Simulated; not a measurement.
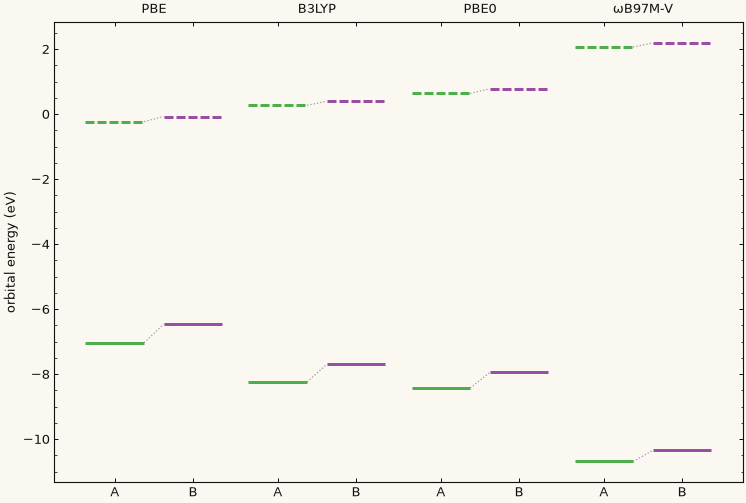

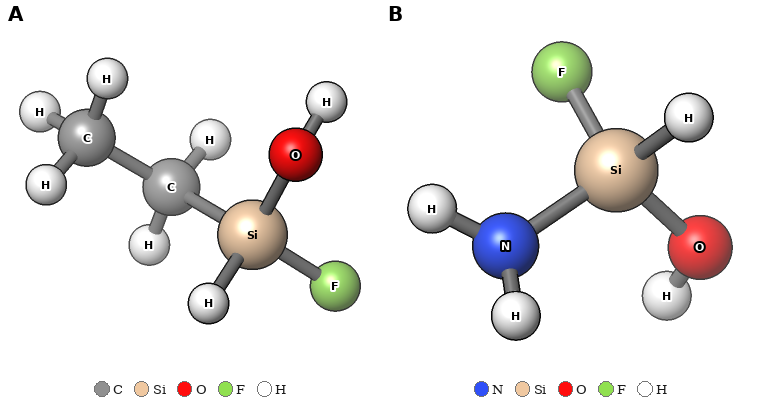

One change: A, C₂H₇FOSi (SMILES CC[Si@H](O)F), becomes B, SiNH₄OF (SMILES N[Si@@H](O)F). C₂H₅ on Si is replaced by NH₂. HOMO (solid) and LUMO (dashed) computed in def2-TZVPP at PBE0-D4/def2-TZVP geometries, both minima by their frequencies, gas phase. Empty levels above zero depend strongly on the basis.

### What does the change do to HOMO and LUMO?

PBE: the HOMO rises by 0.57 eV, the LUMO rises by 0.15 eV, and the separation goes from 6.80 to 6.38 eV. B3LYP: the HOMO rises by 0.54 eV, the LUMO rises by 0.12 eV, and the separation goes from 8.51 to 8.10 eV. PBE0: the HOMO rises by 0.48 eV, the LUMO rises by 0.14 eV, and the separation goes from 9.06 to 8.73 eV. ωB97M-V: the HOMO rises by 0.34 eV, the LUMO rises by 0.12 eV, and the separation goes from 12.75 to 12.54 eV.

### Do the functionals agree on the effect?

They agree on the direction for both levels; the HOMO shift lies between 0.34 and 0.57 eV and the LUMO shift between 0.12 and 0.15 eV, while the separations themselves differ by up to 6.2 eV between functionals.

Note: one conformer of each flexible molecule.
